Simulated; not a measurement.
**Geometry relaxation of Si2H6O2 (charge −1) (part 1 of 2)**

System: Si2H6O2, charge −1, multiplicity 2.
Method: r2SCAN/def2-SVP, UKS.

The geometry comes from this level: PBE0-D4/def2-TZVP. Figures and captions count atoms from 1; the log counts them from 0 in places.

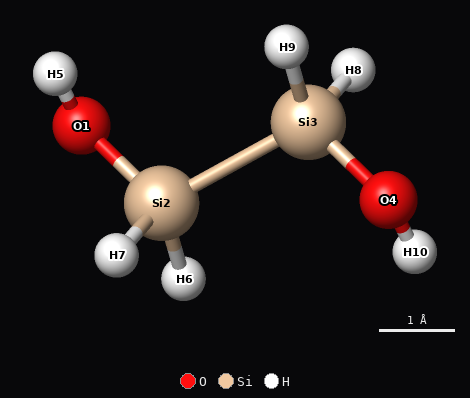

The input geometry (ball-and-stick view, seen at a tilt; atoms are numbered from 1 in the order of the input).

Input:
```yaml
crystal:
  periodic: [false, false, false]
  atoms:
    - {symbol: O, position_ang: [-1.023300, 1.887700, 1.029000]}
    - {symbol: Si, position_ang: [0.114300, 0.686000, 0.959700]}
    - {symbol: Si, position_ang: [-0.148600, -0.673600, -0.947700]}
    - {symbol: O, position_ang: [0.987200, -1.877000, -1.014900]}
    - {symbol: H, position_ang: [-1.013300, 2.545500, 0.332800]}
    - {symbol: H, position_ang: [-0.079100, -0.112900, 2.199100]}
    - {symbol: H, position_ang: [1.498300, 1.246700, 0.986300]}
    - {symbol: H, position_ang: [-1.533500, -1.232000, -0.975500]}
    - {symbol: H, position_ang: [0.047500, 0.124300, -2.187300]}
    - {symbol: H, position_ang: [0.975700, -2.534100, -0.318000]}
basis:
  gaussian:
    orbitals: def2-SVP
total_charge: -1
magnetization:
  spin_polarized: true
  initial_magnetization: 1
hamiltonian:
  xc: r2scan
relax: {}
```

Launch command:
```bash
dft run in.yaml --threads 1 --pin off --max-ram 3480MiB --events-out events.jsonl --progress --plain --runs-dir runs
```

Output:
```
The last accepted step is kept in runs//last_step.txt (removed where the run ends without a failure and the disk answers)
Functional definition: r2SCAN
  name "r2SCAN"
  parameter k0 = 0.174
  parameter k1 = 0.065
  parameter a1 = 4.9479
  exchange = r2scan_x(k0 = k0, k1 = k1, a1 = a1)
  correlation = r2scan_c
1026 factors; their error is unknown
mean field evaluation 1: about -19933.2588 eV, gradient 2.6e1 eV
mean field evaluation 2: about -19928.9072 eV, gradient 4.4e1 eV
mean field evaluation 4: about -19935.8261 eV, gradient 7.4e-1 eV
mean field evaluation 8: about -19935.7570 eV, gradient 9.7e-2 eV
mean field evaluation 16: about -19935.7571 eV, gradient 6.2e-5 eV
mean field -19935.75708247 eV, -732.6255598394 hartree, gradient 6.2e-5 eV, S^2 0.753779; 0 other end points of the search recorded, 0 dependent functions left out
the calculation of the forces begins
reference -19935.75709490 eV, -732.6255602960 hartree; 26, 25 occupied and 68, 69 virtual orbitals, 1026 factors
relax step   1: F+E_penalty+E_count = -19935.75708247 eV  Δ(F+E_penalty+E_count) = +0.000e0 eV  max|allowed force component| = 1.949e0 eV/Å  Δτ_max = 0.0000 Å  (31 SCF iters, accepted)
these checks for a lower state are left out or cut short: starts, cluster_reference, orbital_swaps, neighbouring_geometries, increment
1026 factors; their error is unknown
mean field -19936.20044161 eV, -732.6418529873 hartree, gradient 1.8e-5 eV, S^2 0.753522; 0 other end points of the search recorded, 0 dependent functions left out
the calculation of the forces begins
reference -19936.20045389 eV, -732.6418534385 hartree; 26, 25 occupied and 68, 69 virtual orbitals, 1026 factors
relax step   2: F+E_penalty+E_count = -19936.20044161 eV  Δ(F+E_penalty+E_count) = -4.434e-1 eV  max|allowed force component| = 1.433e0 eV/Å  Δτ_max = 0.1952 Å  (38 SCF iters, accepted)
these checks for a lower state are left out or cut short: starts, cluster_reference, orbital_swaps, neighbouring_geometries, increment
1026 factors; their error is unknown
mean field -19936.31671808 eV, -732.6461260686 hartree, gradient 2.2e-5 eV, S^2 0.753700; 0 other end points of the search recorded, 0 dependent functions left out
the calculation of the forces begins
reference -19936.31673032 eV, -732.6461265183 hartree; 26, 25 occupied and 68, 69 virtual orbitals, 1026 factors
relax step   3: F+E_penalty+E_count = -19936.31671808 eV  Δ(F+E_penalty+E_count) = -1.163e-1 eV  max|allowed force component| = 9.548e-1 eV/Å  Δτ_max = 0.0853 Å  (33 SCF iters, accepted)
these checks for a lower state are left out or cut short: starts, cluster_reference, orbital_swaps, neighbouring_geometries, increment
1026 factors; their error is unknown
mean field evaluation 32: about -19936.3971 eV, gradient 2.6e0 eV
mean field -19936.36880276 eV, -732.6480401455 hartree, gradient 1.4e-5 eV, S^2 0.753776; 0 other end points of the search recorded, 0 dependent functions left out
the calculation of the forces begins
reference -19936.36881498 eV, -732.6480405944 hartree; 26, 25 occupied and 68, 69 virtual orbitals, 1026 factors
relax step   4: F+E_penalty+E_count = -19936.36880276 eV  Δ(F+E_penalty+E_count) = -5.208e-2 eV  max|allowed force component| = 4.484e-1 eV/Å  Δτ_max = 0.0439 Å  (34 SCF iters, accepted)
these checks for a lower state are left out or cut short: starts, cluster_reference, orbital_swaps, neighbouring_geometries, increment
1026 factors; their error is unknown
mean field -19936.39608653 eV, -732.6490428054 hartree, gradient 1.6e-5 eV, S^2 0.754123; 0 other end points of the search recorded, 0 dependent functions left out
the calculation of the forces begins
reference -19936.39609868 eV, -732.6490432520 hartree; 26, 25 occupied and 68, 69 virtual orbitals, 1026 factors
relax step   5: F+E_penalty+E_count = -19936.39608653 eV  Δ(F+E_penalty+E_count) = -2.728e-2 eV  max|allowed force component| = 2.366e-1 eV/Å  Δτ_max = 0.0356 Å  (34 SCF iters, accepted)
these checks for a lower state are left out or cut short: starts, cluster_reference, orbital_swaps, neighbouring_geometries, increment
1026 factors; their error is unknown
mean field -19936.42496240 eV, -732.6501039739 hartree, gradient 2.5e-5 eV, S^2 0.756122; 0 other end points of the search recorded, 0 dependent functions left out
the calculation of the forces begins
reference -19936.42497450 eV, -732.6501044185 hartree; 26, 25 occupied and 68, 69 virtual orbitals, 1026 factors
relax step   6: F+E_penalty+E_count = -19936.42496240 eV  Δ(F+E_penalty+E_count) = -2.888e-2 eV  max|allowed force component| = 7.250e-1 eV/Å  Δτ_max = 0.1199 Å  (34 SCF iters, accepted)
these checks for a lower state are left out or cut short: starts, cluster_reference, orbital_swaps, neighbouring_geometries, increment
1026 factors; their error is unknown
mean field -19936.45577603 eV, -732.6512363540 hartree, gradient 1.9e-5 eV, S^2 0.756523; 0 other end points of the search recorded, 0 dependent functions left out
the calculation of the forces begins
reference -19936.45578819 eV, -732.6512368010 hartree; 26, 25 occupied and 68, 69 virtual orbitals, 1026 factors
relax step   7: F+E_penalty+E_count = -19936.45577603 eV  Δ(F+E_penalty+E_count) = -3.081e-2 eV  max|allowed force component| = 4.649e-1 eV/Å  Δτ_max = 0.0409 Å  (33 SCF iters, accepted)
these checks for a lower state are left out or cut short: starts, cluster_reference, orbital_swaps, neighbouring_geometries, increment
1026 factors; their error is unknown
mean field evaluation 64: about -19936.4692 eV, gradient 9.1e-4 eV
mean field -19936.46923232 eV, -732.6517308635 hartree, gradient 8.7e-6 eV, S^2 0.757794; 0 other end points of the search recorded, 0 dependent functions left out
the calculation of the forces begins
reference -19936.46924453 eV, -732.6517313122 hartree; 26, 25 occupied and 68, 69 virtual orbitals, 1026 factors
relax step   8: F+E_penalty+E_count = -19936.46923232 eV  Δ(F+E_penalty+E_count) = -1.346e-2 eV  max|allowed force component| = 2.275e-1 eV/Å  Δτ_max = 0.1587 Å  (34 SCF iters, accepted)
these checks for a lower state are left out or cut short: starts, cluster_reference, orbital_swaps, neighbouring_geometries, increment
1026 factors; their error is unknown
mean field -19936.48308845 eV, -732.6522400671 hartree, gradient 1.1e-5 eV, S^2 0.757451; 0 other end points of the search recorded, 0 dependent functions left out
the calculation of the forces begins
reference -19936.48310071 eV, -732.6522405174 hartree; 26, 25 occupied and 68, 69 virtual orbitals, 1026 factors
relax step   9: F+E_penalty+E_count = -19936.48308845 eV  Δ(F+E_penalty+E_count) = -1.386e-2 eV  max|allowed force component| = 7.046e-2 eV/Å  Δτ_max = 0.0498 Å  (34 SCF iters, accepted)
these checks for a lower state are left out or cut short: starts, cluster_reference, orbital_swaps, neighbouring_geometries, increment
1026 factors; their error is unknown
mean field -19936.48389563 eV, -732.6522697302 hartree, gradient 1.6e-5 eV, S^2 0.757561; 0 other end points of the search recorded, 0 dependent functions left out
the calculation of the forces begins
reference -19936.48390790 eV, -732.6522701812 hartree; 26, 25 occupied and 68, 69 virtual orbitals, 1026 factors
relax step  10: F+E_penalty+E_count = -19936.48389563 eV  Δ(F+E_penalty+E_count) = -8.072e-4 eV  max|allowed force component| = 3.987e-2 eV/Å  Δτ_max = 0.0340 Å  (33 SCF iters, accepted)
these checks for a lower state are left out or cut short: starts, cluster_reference, orbital_swaps, neighbouring_geometries, increment
1026 factors; their error is unknown
mean field -19936.48419658 eV, -732.6522807898 hartree, gradient 1.2e-5 eV, S^2 0.757578; 0 other end points of the search recorded, 0 dependent functions left out
the calculation of the forces begins
reference -19936.48420883 eV, -732.6522812403 hartree; 26, 25 occupied and 68, 69 virtual orbitals, 1026 factors
relax step  11: F+E_penalty+E_count = -19936.48419658 eV  Δ(F+E_penalty+E_count) = -3.009e-4 eV  max|allowed force component| = 2.611e-2 eV/Å  Δτ_max = 0.0156 Å  (34 SCF iters, accepted)
these checks for a lower state are left out or cut short: starts, cluster_reference, orbital_swaps, neighbouring_geometries, increment
1026 factors; their error is unknown
mean field -19936.48427375 eV, -732.6522836259 hartree, gradient 1.2e-5 eV, S^2 0.757601; 0 other end points of the search recorded, 0 dependent functions left out
the calculation of the forces begins
reference -19936.48428601 eV, -732.6522840766 hartree; 26, 25 occupied and 68, 69 virtual orbitals, 1026 factors
relax step  12: F+E_penalty+E_count = -19936.48427375 eV  Δ(F+E_penalty+E_count) = -7.718e-5 eV  max|allowed force component| = 3.938e-3 eV/Å  Δτ_max = 0.0048 Å  (33 SCF iters, accepted)
1026 factors; their error is unknown
mean field evaluation 96: about -19936.4843 eV, gradient 1.2e-5 eV
```

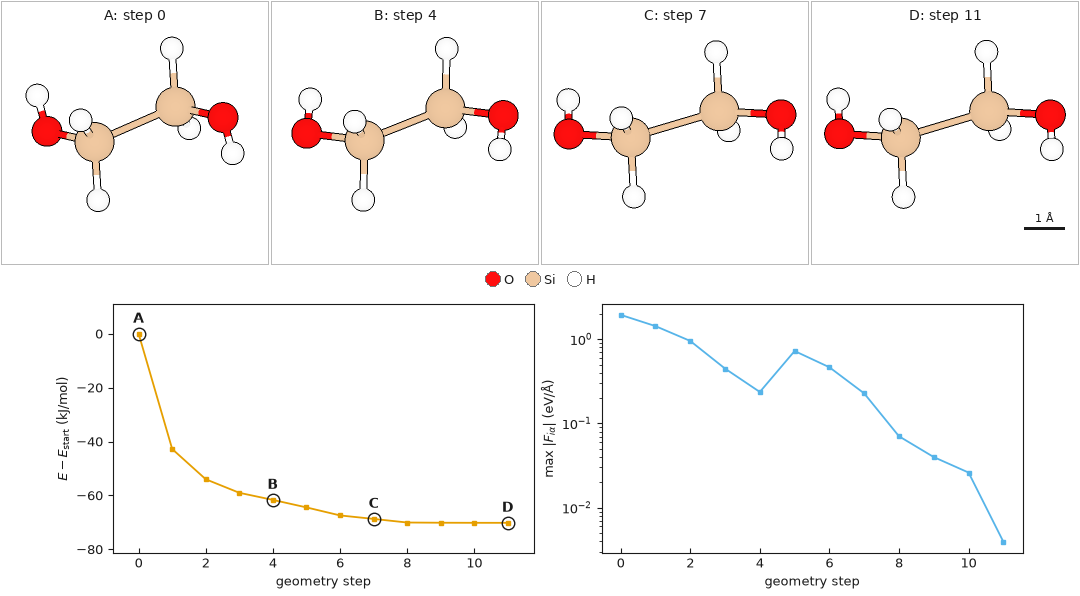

Frames of the relaxation (ball-and-stick view, seen at a tilt) above the curves, on which the letters mark them (the first geometry is step 0 here and step 1 in the log).

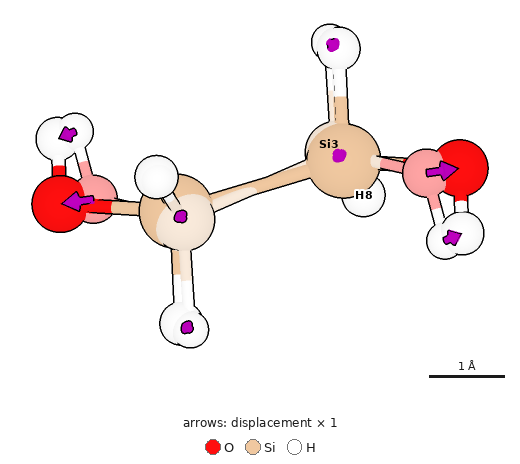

Start (faint) and end (solid) with the displacements as pink arrows, at true length (ball-and-stick view, seen at a tilt). The two geometries are laid on each other by the best rigid fit. The largest moves after the best rigid fit, 0.47 Å, are those of O1 and O4. By element the largest moves are O 0.47 Å, H 0.28 Å, Si 0.22 Å. Distances before and after: O1–Si2 1.656 → 1.758 Å, Si2–H7 1.494 → 1.527 Å, Si2–H6 1.487 → 1.517 Å, Si2–Si3 2.357 → 2.379 Å. Among the angles that change: O1–Si2–Si3 112.1° → 138.5°, Si2–O1–H5 117.4° → 106.2°, O1–Si2–H6 105.4° → 97.8°. After 11 geometry steps the energy has fallen by 70.2 kJ/mol. The largest force component goes from 1.9 to 0.0039 eV/Å. (Atoms are counted from 1 in the order of the input.)

```
mean field -19936.48427375 eV, -732.6522836259 hartree, gradient 1.2e-5 eV, S^2 0.757601; 1 other end points of the search recorded, 0 dependent functions left out
the calculation of the forces begins
reference -19936.48428601 eV, -732.6522840766 hartree; 26, 25 occupied and 68, 69 virtual orbitals, 1026 factors
Total energy: -19936.48428601 eV, -732.6522840766 hartree
Atom 0 at    -0.968038     2.239311     1.328077 Å, force     0.000228    -0.001502     0.000248 eV/Å
Atom 1 at    -0.031630     0.822958     0.870644 Å, force     0.002299     0.000238     0.003823 eV/Å
Atom 2 at    -0.003298    -0.810835    -0.857930 Å, force    -0.002288    -0.000220    -0.003938 eV/Å
Atom 3 at     0.932875    -2.227387    -1.315240 Å, force    -0.000190     0.001469    -0.000191 eV/Å
Atom 4 at    -1.181948     2.699309     0.504668 Å, force    -0.000755     0.001283    -0.001527 eV/Å
Atom 5 at    -0.224894     0.027155     2.147285 Å, force    -0.000872    -0.000367    -0.000502 eV/Å
Atom 6 at     1.428087     1.263944     0.957724 Å, force     0.001698     0.001661     0.000124 eV/Å
Atom 7 at    -1.463069    -1.251541    -0.945527 Å, force    -0.001668    -0.001672    -0.000012 eV/Å
```

The run behind this (10 atoms in its input) took 63 s of wall time on one thread of Intel Xeon 6975P-C (Granite Rapids). The host was shared, and the program was a development build.
